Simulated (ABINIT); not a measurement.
## ZnH: optical-spectrum calculation (part 1 of 2)

ZnH (F-43m, 2 atoms in the cell), computed with Kohn-Sham DFT of a periodic cell, LDA, PseudoDojo NC SR LDA v0.4.1 standard, no spin polarisation (ABINIT 10.8.3).

The structure was made by swapping elements on the sites of another compound; it need not be a known phase.

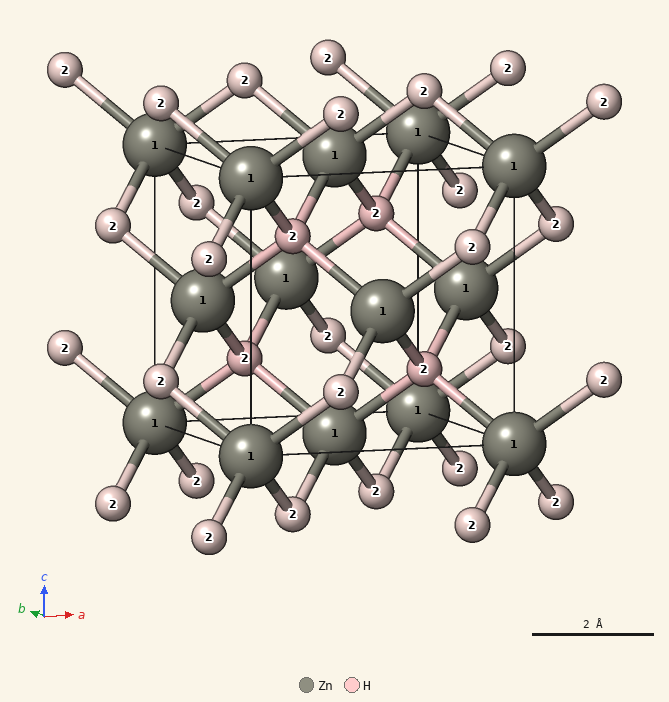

*The input geometry (ball-and-stick view of the cell 4 times as large as that of the calculation, set on its symmetry axes, seen slightly off an axis; neighbours outside the cell are drawn fainter; atoms are numbered from 1 in the order of the input). An atom can appear more than once, as a periodic image.*

**Input**
```
# Datasets
ndtset 3

# Pseudopotentials
pp_dirpath "./"
pseudos "Zn.upf, H.upf"

# Structure
structure "poscar:POSCAR"
natom 2

# Plane-wave basis
ecut 40.0

# k points
ngkpt 6 6 6
nshiftk 4
shiftk
     0.5000000000     0.5000000000     0.5000000000
     0.5000000000     0.0000000000     0.0000000000
     0.0000000000     0.5000000000     0.0000000000
     0.0000000000     0.0000000000     0.5000000000
istwfk *1

# Exchange and correlation
ixc 7

# Bands and occupations
occopt 3
tsmear 0.05 eV

# SCF cycle
nstep 80

# Output
iomode 3
prteig 0
prtebands 0

# Dataset 1: ground state
nband1 15
tolvrs1 1.0e-12
prtden1 1
prtwf1 0
kptopt1 1

# Dataset 2: empty bands at fixed density
iscf2 -3
getden2 1
nband2 22
nbdbuf2 4
tolwfr2 1.0e-12
nstep2 120
prtden2 0
kptopt2 1

# Dataset 3: wave functions and velocity matrix elements in the full zone
optdriver3 8
wfk_task3 "wfk_optics_fullbz"
getwfk3 2
nband3 18
kptopt3 1
prtevk3 1
inclvkb3 2
```

**File POSCAR**
```
ZnH
1.0
    0.0000000000      2.3347076100      2.3347076100
    2.3347076100      0.0000000000      2.3347076100
    2.3347076100      2.3347076100      0.0000000000
Zn H
1 1
Direct
    0.0000000000      0.0000000000      0.0000000000  Zn
    0.2500000000      0.2500000000      0.2500000000  H
```

**File optic.abi**
```
&FILES
 ddkfile_1 = 'runo_DS3_1_EVK.nc',
 ddkfile_2 = 'runo_DS3_2_EVK.nc',
 ddkfile_3 = 'runo_DS3_3_EVK.nc',
 wfkfile = 'runo_DS3_WFK.nc'
/
&PARAMETERS
 broadening = 0.003675,
 domega = 0.002,
 maxomega = 0.8,
 scissor = 0.000000,
 tolerance = 0.002
/
&COMPUTATIONS
 num_lin_comp = 1,
 lin_comp = 11,
 num_nonlin_comp = 0
/
```

Machine: 1 thread of Arm Neoverse V1, 24 GiB of memory available, shared host.

Launched with:
```bash
abinit run.abi > log 2>&1
optic optic.abi > optic.log 2>&1
```

**Output**
```
.Version 10.8.3 of ABINIT
 DATASET    1 : space group F-4 3 m (#216); Bravais cF (face-center cubic)
================================================================================
 Values of the parameters that define the memory need for DATASET  1.
     intxc =       0    ionmov =       0      iscf =       7    lmnmax =       6
     lnmax =       6     mgfft =      36  mpssoang =       3    mqgrid =    3001
     natom =       2  nloc_mem =       1    nspden =       1   nspinor =       1
    nsppol =       1      nsym =      24    n1xccc =    2501    ntypat =       2
    occopt =       3   xclevel =       1
       mpw =        2089          nfft =       46656          nkpt =          28
================================================================================
================================================================================

 DATASET    2 : space group F-4 3 m (#216); Bravais cF (face-center cubic)
================================================================================
 Values of the parameters that define the memory need for DATASET  2.
     intxc =       0    ionmov =       0      iscf =      -3    lmnmax =       6
     lnmax =       6     mgfft =      36  mpssoang =       3    mqgrid =    3001
     natom =       2  nloc_mem =       1    nspden =       1   nspinor =       1
    nsppol =       1      nsym =      24    n1xccc =    2501    ntypat =       2
    occopt =       3   xclevel =       1
       mpw =        2089          nfft =       46656          nkpt =          28
================================================================================
================================================================================

 DATASET    3 : space group F-4 3 m (#216); Bravais cF (face-center cubic)
================================================================================
 Values of the parameters that define the memory need for DATASET  3.
     intxc =       0    ionmov =       0      iscf =       7    lmnmax =       6
     lnmax =       6     mgfft =      36  mpssoang =       3    mqgrid =    3001
     natom =       2  nloc_mem =       1    nspden =       1   nspinor =       1
    nsppol =       1      nsym =      24    n1xccc =    2501    ntypat =       2
    occopt =       3   xclevel =       1
       mpw =        2089          nfft =       46656          nkpt =          28
================================================================================
================================================================================

--------------------------------------------------------------------------------
------------- Echo of variables that govern the present computation ------------
--------------------------------------------------------------------------------
 -outvars: echo values of preprocessed input variables --------
            acell      1.0000000000E+00  1.0000000000E+00  1.0000000000E+00 Bohr
              amu      6.53900000E+01  1.00794000E+00
             ecut      4.00000000E+01 Hartree
           getden1          0
           getden2          1
           getden3          0
           getwfk1          0
           getwfk2          0
           getwfk3          2
             iscf1          7
             iscf2         -3
             iscf3          7
              ixc           7
           jdtset        1    2    3
         kptrlatt        6   -6    6     -6    6    6     -6   -6    6
          kptrlen      5.29434956E+01
            natom           2
            nband1         15
            nband2         22
            nband3         18
           nbdbuf1          0
           nbdbuf2          4
           nbdbuf3          0
           ndtset           3
            ngfft          36      36      36
             nkpt          28
            nstep1         80
            nstep2        120
            nstep3         80
             nsym          24
           ntypat           2
           occopt           3
        optdriver1          0
        optdriver2          0
        optdriver3          8
           prtden1          1
           prtden2          0
           prtden3          1
        prtebands           0
           prteig           0
           prtevk1          0
           prtevk2          0
           prtevk3          1
            prtwf1          0
            prtwf2          1
            prtwf3          1
            rprim      0.0000000000E+00  4.4119579670E+00  4.4119579670E+00
                       4.4119579670E+00  0.0000000000E+00  4.4119579670E+00
                       4.4119579670E+00  4.4119579670E+00  0.0000000000E+00
           shiftk      5.00000000E-01  5.00000000E-01  5.00000000E-01
          spgroup         216
           tolvrs1     1.00000000E-12
           tolvrs2     0.00000000E+00
           tolvrs3     0.00000000E+00
           tolwfr1     0.00000000E+00
           tolwfr2     1.00000000E-12
           tolwfr3     0.00000000E+00
           tsmear      1.83746611E-03 Hartree
            typat      1  2
         wfk_task1          0
         wfk_task2          0
         wfk_task3          7
           xangst      0.0000000000E+00  0.0000000000E+00  0.0000000000E+00
                       1.1673538050E+00  1.1673538050E+00  1.1673538050E+00
            xcart      0.0000000000E+00  0.0000000000E+00  0.0000000000E+00
                       2.2059789835E+00  2.2059789835E+00  2.2059789835E+00
             xred      0.0000000000E+00  0.0000000000E+00  0.0000000000E+00
                       2.5000000000E-01  2.5000000000E-01  2.5000000000E-01
            znucl       30.00000    1.00000

================================================================================

 chkinp: Checking input parameters for consistency, jdtset=   1.

 chkinp: Checking input parameters for consistency, jdtset=   2.

 chkinp: Checking input parameters for consistency, jdtset=   3.

================================================================================
== DATASET  1 ==================================================================

--- !DatasetInfo
iteration_state: {dtset: 1, }
dimensions: {natom: 2, nkpt: 28, mband: 15, nsppol: 1, nspinor: 1, nspden: 1, mpw: 2089, }
cutoff_energies: {ecut:  40.0, pawecutdg:  -1.0, }
electrons: {nelect:   2.10000000E+01, charge:   0.00000000E+00, occopt:   3.00000000E+00, tsmear:   1.83746611E-03, }
meta: {optdriver: 0, ionmov: 0, optcell: 0, iscf: 7, paral_kgb: 0, }
...

 Exchange-correlation functional for the present dataset will be:
  LDA: Perdew-Wang 92 LSD fit to Ceperley-Alder data - ixc=7
  J.P.Perdew and Y.Wang, PRB 45, 13244 (1992)

 Real(R)+Recip(G) space primitive vectors, cartesian coordinates (Bohr,Bohr^-1):
 R(1)=  0.0000000  4.4119580  4.4119580  G(1)= -0.1133284  0.1133284  0.1133284
 R(2)=  4.4119580  0.0000000  4.4119580  G(2)=  0.1133284 -0.1133284  0.1133284
 R(3)=  4.4119580  4.4119580  0.0000000  G(3)=  0.1133284  0.1133284 -0.1133284
 Unit cell volume ucvol=  1.7176082E+02 bohr^3
 Angles (23,13,12)=  6.00000000E+01  6.00000000E+01  6.00000000E+01 degrees

 getcut: wavevector=  0.0000  0.0000  0.0000  ngfft=  36  36  36
         ecut(hartree)=     40.000   => boxcut(ratio)=   2.02657

--- Pseudopotential description ------------------------------------------------
- pspini: atom type   1  psp file is ./Zn.upf
  30.00000  20.00000  180309                  znucl, zion, pspdat
12 -1012 2 -1 1296                            pspcod,pspxc,lmax,lloc,mmax
     nproj     2     2     2

- pspini: atom type   2  psp file is ./H.upf
   1.00000   1.00000  180309                  znucl, zion, pspdat
12 -1012 1 -1 1180                            pspcod,pspxc,lmax,lloc,mmax
     nproj     2     1     0

   5.68779043E+02                                ecore*ucvol(ha*bohr**3)
--------------------------------------------------------------------------------

================================================================================

--- !BeginCycle
iteration_state: {dtset: 1, }
solver: {iscf: 7, nstep: 80, nline: 4, wfoptalg: 0, }
tolerances: {tolvrs: 1.00E-12, }
...

     iter   Etot(hartree)      deltaE(h)  residm     vres2
 ETOT  1  -209.01444151459    -2.090E+02 3.539E-01 9.629E+01
 ETOT  2  -209.44463135288    -4.302E-01 1.512E-02 5.360E+01
 ETOT  3  -209.45488904043    -1.026E-02 1.377E-03 6.865E-01
 ETOT  4  -209.45504344151    -1.544E-04 3.219E-04 4.957E-01
 ETOT  5  -209.45511917919    -7.574E-05 1.747E-04 5.206E-03
 ETOT  6  -209.45511998309    -8.039E-07 5.527E-05 1.428E-05
 ETOT  7  -209.45511998443    -1.339E-09 2.861E-05 1.135E-06
 ETOT  8  -209.45511998456    -1.313E-10 9.363E-06 1.882E-09
 ETOT  9  -209.45511998457    -5.485E-12 4.833E-06 3.671E-10
 ETOT 10  -209.45511998457    -4.093E-12 1.593E-06 3.926E-13

 At SCF step   10       vres2   =  3.93E-13 < tolvrs=  1.00E-12 =>converged.

 Cartesian components of stress tensor (hartree/bohr^3)
  sigma(1 1)=  3.20706260E-04  sigma(3 2)=  0.00000000E+00
  sigma(2 2)=  3.20706260E-04  sigma(3 1)=  0.00000000E+00
  sigma(3 3)=  3.20706260E-04  sigma(2 1)=  0.00000000E+00
```

Time and hardware: the ABINIT run behind this (2 atoms in its input) took 77 s (wall time) on one thread of Arm Neoverse V1. The machine was shared, so the time is rough.
